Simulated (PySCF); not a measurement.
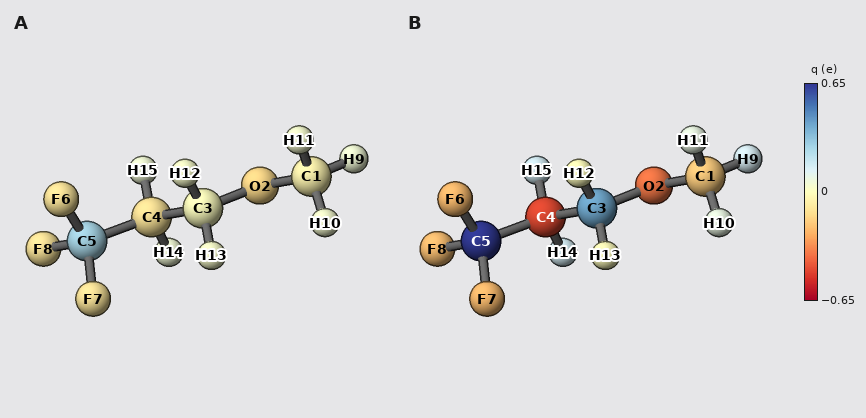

Atomic charges of one calculation by 2 schemes, on one colour scale. The computed structure is the end point of a PBE0-D3(BJ)/def2-SVP optimisation. No frequency run is at hand to confirm it as a minimum. Computed with PBE0/pcSseg-1 (PySCF 2.14.0).

**The schemes are ESP-fitted, Hirshfeld. Which panel shows which?**

A Hirshfeld, B ESP-fitted.

List the charges (e), one line for each set of equivalent atoms. Atoms whose distances differ by more than 0.02 Å in this geometry are listed apart.

```json
{"atom": "C1", "Hirshfeld": "−0.04", "ESP-fitted": "−0.18"}
{"atom": "O2", "Hirshfeld": "−0.14", "ESP-fitted": "−0.36"}
{"atom": "C3", "Hirshfeld": "0.00", "ESP-fitted": "0.39"}
{"atom": "C4", "Hirshfeld": "−0.10", "ESP-fitted": "−0.46"}
{"atom": "C5", "Hirshfeld": "0.26", "ESP-fitted": "0.64"}
{"atom": "F6", "Hirshfeld": "−0.09", "ESP-fitted": "−0.21"}
{"atom": "F7", "Hirshfeld": "−0.09", "ESP-fitted": "−0.21"}
{"atom": "F8", "Hirshfeld": "−0.09", "ESP-fitted": "−0.21"}
{"atom": "H9", "Hirshfeld": "0.05", "ESP-fitted": "0.14"}
{"atom": "H10", "Hirshfeld": "0.04", "ESP-fitted": "0.08"}
{"atom": "H11", "Hirshfeld": "0.04", "ESP-fitted": "0.08"}
{"atom": "H12", "Hirshfeld": "0.03", "ESP-fitted": "−0.01"}
{"atom": "H13", "Hirshfeld": "0.03", "ESP-fitted": "−0.01"}
{"atom": "H14", "Hirshfeld": "0.05", "ESP-fitted": "0.15"}
{"atom": "H15", "Hirshfeld": "0.05", "ESP-fitted": "0.16"}
```

Timing: the PBE0/pcSseg-1 NMR shielding run behind this (15 atoms in its input) took 31 s on one thread (processor not recorded).
